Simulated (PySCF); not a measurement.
# NH3: NMR shifts at several levels of theory

Aim: compute the NMR shifts of NH3 (`N`) at several levels, and see how far they spread and what each costs.

Programs: PySCF 2.14.0, with density-fitted response routines of our own. Each step states its level of theory. These are calculated values for one molecule in the gas phase, unless marked as measured. Atoms are numbered from 0 throughout.

**1. Starting geometry**

4 atoms, charge 0, multiplicity 1; geometry from: GFN2-xTB.

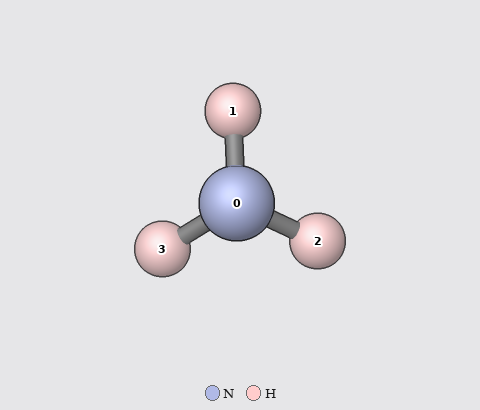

The starting geometry (nitrogen light blue, hydrogen pink), atoms numbered; sticks join atoms by distance.

**2. NMR shieldings: X3LYP/aug-cc-pVDZ**

Job settings and geometry (Å):

```
{"job": {"kind": "nmr", "xc": "X3LYP", "basis": "aug-cc-pVDZ", "pop": false}, "charge": 0, "multiplicity": 1}
N      0.005567     0.002694     0.269341
H      0.924501    -0.196064    -0.106804
H     -0.630350    -0.700539    -0.086466
H     -0.289484     0.898682    -0.098925
```

With the program's defaults for keys left out, this is: GIAO X3LYP/aug-cc-pVDZ NMR shielding, non-relativistic, gas phase.

The run is started by

```bash
$ OMP_NUM_THREADS=1 python probes_run.py task.json out
```

This one command runs all jobs of the session in turn.

The program printed:

```text
coarse grid: 2928 points
cycle   1  E = -56.5053576811  dE = -7.536e-02  |g| = 3.852e-01  |ddm| = 3.313e+00
cycle   2  E = -56.4633816689  dE =  4.198e-02  |g| = 5.781e-01  |ddm| = 1.131e+00
cycle   3  E = -56.5394711896  dE = -7.609e-02  |g| = 1.665e-02  |ddm| = 6.986e-01
cycle   4  E = -56.5395375452  dE = -6.636e-05  |g| = 2.735e-03  |ddm| = 2.489e-02
cycle   5  E = -56.5395391879  dE = -1.643e-06  |g| = 4.107e-04  |ddm| = 3.011e-03
final grid: 27112 points
cycle   6  E = -56.5419766597  dE = -4.404e-06  |g| = 3.840e-03  |ddm| = 1.972e-02
cycle   7  E = -56.5419729369  dE =  3.723e-06  |g| = 5.682e-03  |ddm| = 1.191e-02
cycle   8  E = -56.5419798675  dE = -6.931e-06  |g| = 5.956e-05  |ddm| = 7.092e-03
cycle   9  E = -56.5419798684  dE = -9.296e-10  |g| = 1.864e-05  |ddm| = 8.842e-05
converged SCF energy = -56.5419798684

GIAO shielding tensors (ppm)
atom      isotropic    diamagn.    paramagn.     s11        s22        s33       span
  0 N      269.325     285.215     -15.890    241.750    283.105    283.121     41.372
  1 H       31.856      29.843       2.013     26.419     27.406     41.743     15.324
  2 H       31.853      29.839       2.014     26.417     27.403     41.738     15.321
  3 H       31.854      29.841       2.012     26.418     27.404     41.740     15.322
```

It took 0.5 s on 1 thread, shared host.

Shifts follow as δ = σ(reference) − σ, with reference shieldings (ppm) from runs at the same level and on the same kind of geometry: 1H TMS 31.99, 15N NH3 269.3. The references are single molecules in the gas phase, so shifts against H2O, NH3, PH3, H3PO4 or CFCl3 are not on the usual liquid scales and can be off by tens of ppm. This molecule is itself the reference for 15N, where its shift is zero by definition. Atoms listed in one row are averaged.

| atoms | environment | σ (ppm) | δ (ppm) |
| --- | --- | --- | --- |
| H1, H2, H3 | hydrogen on a nitrogen | 31.85 | 0.13 |
| N0 | nitrogen bonded to 3 H | 269.3 | 0.0 |

**3. Nuclear shieldings: PW91/aug-cc-pVDZ**

Job settings and geometry (Å):

```
{"job": {"kind": "nmr", "xc": "PW91", "basis": "aug-cc-pVDZ", "pop": false}, "charge": 0, "multiplicity": 1}
N      0.005567     0.002694     0.269341
H      0.924501    -0.196064    -0.106804
H     -0.630350    -0.700539    -0.086466
H     -0.289484     0.898682    -0.098925
```

Method: GIAO PW91/aug-cc-pVDZ NMR shielding, non-relativistic, gas phase.

The program printed:

```text
coarse grid: 2928 points
cycle   1  E = -56.4889736803  dE = -4.692e-02  |g| = 4.715e-01  |ddm| = 3.413e+00
cycle   2  E = -56.3226317941  dE =  1.663e-01  |g| = 9.453e-01  |ddm| = 1.638e+00
cycle   3  E = -56.5399673625  dE = -2.173e-01  |g| = 2.399e-02  |ddm| = 1.117e+00
cycle   4  E = -56.5401279149  dE = -1.606e-04  |g| = 5.608e-03  |ddm| = 4.381e-02
cycle   5  E = -56.5401352649  dE = -7.350e-06  |g| = 1.005e-03  |ddm| = 8.778e-03
final grid: 27112 points
cycle   6  E = -56.5421426097  dE = -5.481e-06  |g| = 6.973e-03  |ddm| = 3.630e-02
cycle   7  E = -56.5421163071  dE =  2.630e-05  |g| = 1.294e-02  |ddm| = 2.420e-02
cycle   8  E = -56.5421529041  dE = -3.660e-05  |g| = 3.463e-04  |ddm| = 1.589e-02
cycle   9  E = -56.5421529334  dE = -2.933e-08  |g| = 2.954e-05  |ddm| = 3.596e-04
cycle  10  E = -56.5421529337  dE = -2.509e-10  |g| = 1.577e-06  |ddm| = 5.408e-05
converged SCF energy = -56.5421529337

GIAO shielding tensors (ppm)
atom      isotropic    diamagn.    paramagn.     s11        s22        s33       span
  0 N      270.351     287.821     -17.470    241.520    284.758    284.774     43.254
  1 H       31.882      29.978       1.904     26.519     27.436     41.691     15.172
  2 H       31.879      29.974       1.905     26.518     27.433     41.687     15.169
  3 H       31.880      29.977       1.903     26.518     27.433     41.688     15.170
```

Wall time 0.6 s (1 thread, shared host).

This run: δ N0 0.0, H1 -0.08 ppm (means over like atoms).

**4. Shielding tensors: HF/IGLO-III**

Job settings and geometry (Å):

```
{"job": {"kind": "nmr", "xc": "HF", "basis": "IGLO-III", "pop": false}, "charge": 0, "multiplicity": 1}
N      0.005567     0.002694     0.269341
H      0.924501    -0.196064    -0.106804
H     -0.630350    -0.700539    -0.086466
H     -0.289484     0.898682    -0.098925
```

Method: GIAO HF/IGLO-III NMR shielding, non-relativistic, gas phase.

The program printed:

```text
final grid: 27112 points
cycle   1  E = -56.2085010841  dE = -1.563e-01  |g| = 2.354e-01  |ddm| = 8.888e-01
cycle   2  E = -56.2204054411  dE = -1.190e-02  |g| = 8.023e-02  |ddm| = 1.392e-01
cycle   3  E = -56.2216212988  dE = -1.216e-03  |g| = 2.423e-02  |ddm| = 3.508e-02
cycle   4  E = -56.2217749870  dE = -1.537e-04  |g| = 5.356e-03  |ddm| = 1.558e-02
cycle   5  E = -56.2217886715  dE = -1.368e-05  |g| = 1.102e-03  |ddm| = 4.972e-03
cycle   6  E = -56.2217897988  dE = -1.127e-06  |g| = 2.966e-04  |ddm| = 1.867e-03
cycle   7  E = -56.2217898879  dE = -8.913e-08  |g| = 5.538e-05  |ddm| = 6.062e-04
cycle   8  E = -56.2217898906  dE = -2.743e-09  |g| = 5.544e-06  |ddm| = 1.742e-04
cycle   9  E = -56.2217898906  dE = -1.612e-11  |g| = 6.488e-07  |ddm| = 2.464e-05
converged SCF energy = -56.2217898906

GIAO shielding tensors (ppm)
atom      isotropic    diamagn.    paramagn.     s11        s22        s33       span
  0 N      261.741     314.309     -52.568    234.616    275.293    275.314     40.699
  1 H       31.745      30.589       1.156     25.893     26.919     42.422     16.529
  2 H       31.741      30.588       1.153     25.891     26.915     42.418     16.527
  3 H       31.742      30.588       1.154     25.892     26.916     42.419     16.527
```

Wall time 0.2 s (1 thread, shared host).

In short: δ N0 0.0, H1 0.53 ppm (means over like atoms).

**5. Shielding tensors: LDA/IGLO-III**

Job settings and geometry (Å):

```
{"job": {"kind": "nmr", "xc": "LDA", "basis": "IGLO-III", "pop": false}, "charge": 0, "multiplicity": 1}
N      0.005567     0.002694     0.269341
H      0.924501    -0.196064    -0.106804
H     -0.630350    -0.700539    -0.086466
H     -0.289484     0.898682    -0.098925
```

Method: GIAO LDA/IGLO-III NMR shielding, non-relativistic, gas phase.

The program printed:

```text
coarse grid: 2928 points
cycle   1  E = -56.0540379533  dE = -5.901e-02  |g| = 4.976e-01  |ddm| = 8.952e-01
cycle   2  E = -55.8983624242  dE =  1.557e-01  |g| = 9.712e-01  |ddm| = 7.232e-01
cycle   3  E = -56.1081501747  dE = -2.098e-01  |g| = 2.094e-02  |ddm| = 5.056e-01
cycle   4  E = -56.1082359671  dE = -8.579e-05  |g| = 6.811e-03  |ddm| = 1.642e-02
cycle   5  E = -56.1082450304  dE = -9.063e-06  |g| = 6.080e-04  |ddm| = 7.395e-03
final grid: 27112 points
cycle   6  E = -56.1071941926  dE = -1.571e-05  |g| = 3.442e-03  |ddm| = 1.806e-02
cycle   7  E = -56.1071887498  dE =  5.443e-06  |g| = 6.255e-03  |ddm| = 3.597e-03
cycle   8  E = -56.1071964133  dE = -7.664e-06  |g| = 3.281e-04  |ddm| = 2.497e-03
cycle   9  E = -56.1071964329  dE = -1.964e-08  |g| = 2.434e-05  |ddm| = 2.639e-04
cycle  10  E = -56.1071964331  dE = -1.584e-10  |g| = 2.099e-06  |ddm| = 3.467e-05
converged SCF energy = -56.1071964331

GIAO shielding tensors (ppm)
atom      isotropic    diamagn.    paramagn.     s11        s22        s33       span
  0 N      265.780     316.940     -51.160    230.682    283.320    283.337     52.655
  1 H       31.614      30.607       1.007     26.005     26.667     42.169     16.164
  2 H       31.610      30.608       1.003     26.003     26.664     42.164     16.161
  3 H       31.611      30.606       1.005     26.004     26.664     42.165     16.162
```

Wall time 0.5 s (1 thread, shared host).

This run: δ N0 0.0, H1 -0.25 ppm (means over like atoms).

**6. NMR shieldings: PBE/IGLO-III**

Job settings and geometry (Å):

```
{"job": {"kind": "nmr", "xc": "PBE", "basis": "IGLO-III", "pop": false}, "charge": 0, "multiplicity": 1}
N      0.005567     0.002694     0.269341
H      0.924501    -0.196064    -0.106804
H     -0.630350    -0.700539    -0.086466
H     -0.289484     0.898682    -0.098925
```

Method: GIAO PBE/IGLO-III NMR shielding, non-relativistic, gas phase.

The program printed:

```text
coarse grid: 2928 points
cycle   1  E = -56.4653525866  dE = -5.606e-02  |g| = 4.854e-01  |ddm| = 8.937e-01
cycle   2  E = -56.3212099427  dE =  1.441e-01  |g| = 9.320e-01  |ddm| = 7.141e-01
cycle   3  E = -56.5170822814  dE = -1.959e-01  |g| = 1.963e-02  |ddm| = 4.922e-01
cycle   4  E = -56.5171574649  dE = -7.518e-05  |g| = 6.167e-03  |ddm| = 1.681e-02
cycle   5  E = -56.5171646928  dE = -7.228e-06  |g| = 4.815e-04  |ddm| = 6.206e-03
final grid: 27112 points
cycle   6  E = -56.5139407648  dE = -1.515e-05  |g| = 9.546e-03  |ddm| = 1.513e-02
cycle   7  E = -56.5138979795  dE =  4.279e-05  |g| = 1.733e-02  |ddm| = 1.039e-02
cycle   8  E = -56.5139579771  dE = -6.000e-05  |g| = 4.601e-04  |ddm| = 7.117e-03
cycle   9  E = -56.5139580200  dE = -4.286e-08  |g| = 5.976e-05  |ddm| = 3.800e-04
cycle  10  E = -56.5139580207  dE = -7.634e-10  |g| = 5.378e-06  |ddm| = 6.128e-05
converged SCF energy = -56.5139580207

GIAO shielding tensors (ppm)
atom      isotropic    diamagn.    paramagn.     s11        s22        s33       span
  0 N      261.342     316.975     -55.633    226.782    278.613    278.630     51.848
  1 H       31.974      30.865       1.109     26.498     27.315     42.107     15.609
  2 H       31.970      30.866       1.105     26.497     27.312     42.103     15.606
  3 H       31.971      30.864       1.107     26.497     27.312     42.104     15.607
```

It took 0.9 s on 1 thread, shared host.

Key values: δ N0 0.0, H1 -0.20 ppm (means over like atoms).

**7. Nuclear shieldings: BLYP/IGLO-III**

Job settings and geometry (Å):

```
{"job": {"kind": "nmr", "xc": "BLYP", "basis": "IGLO-III", "pop": false}, "charge": 0, "multiplicity": 1}
N      0.005567     0.002694     0.269341
H      0.924501    -0.196064    -0.106804
H     -0.630350    -0.700539    -0.086466
H     -0.289484     0.898682    -0.098925
```

Method: GIAO BLYP/IGLO-III NMR shielding, non-relativistic, gas phase.

The program printed:

```text
coarse grid: 2928 points
cycle   1  E = -56.5104173241  dE = -4.972e-02  |g| = 5.100e-01  |ddm| = 8.998e-01
cycle   2  E = -56.3356975086  dE =  1.747e-01  |g| = 1.008e+00  |ddm| = 7.654e-01
cycle   3  E = -56.5667496802  dE = -2.311e-01  |g| = 2.309e-02  |ddm| = 5.452e-01
cycle   4  E = -56.5668714567  dE = -1.218e-04  |g| = 6.661e-03  |ddm| = 1.857e-02
cycle   5  E = -56.5668801291  dE = -8.672e-06  |g| = 6.387e-04  |ddm| = 6.904e-03
final grid: 27112 points
cycle   6  E = -56.5648253498  dE = -1.275e-05  |g| = 6.473e-03  |ddm| = 1.469e-02
cycle   7  E = -56.5648041790  dE =  2.117e-05  |g| = 1.208e-02  |ddm| = 7.008e-03
cycle   8  E = -56.5648331391  dE = -2.896e-05  |g| = 3.821e-04  |ddm| = 4.957e-03
cycle   9  E = -56.5648331692  dE = -3.015e-08  |g| = 4.186e-05  |ddm| = 2.947e-04
cycle  10  E = -56.5648331696  dE = -4.061e-10  |g| = 3.870e-06  |ddm| = 4.223e-05
converged SCF energy = -56.5648331696

GIAO shielding tensors (ppm)
atom      isotropic    diamagn.    paramagn.     s11        s22        s33       span
  0 N      257.943     316.888     -58.945    222.539    275.636    275.654     53.115
  1 H       32.093      31.004       1.089     26.726     27.575     41.977     15.251
  2 H       32.090      31.004       1.085     26.725     27.572     41.972     15.248
  3 H       32.090      31.003       1.087     26.725     27.572     41.974     15.248
```

Run time: 0.8 s. Hardware: 1 thread, shared host.

Key values: δ N0 0.0, H1 -0.10 ppm (means over like atoms).

(Continued in part 2 of 2.)
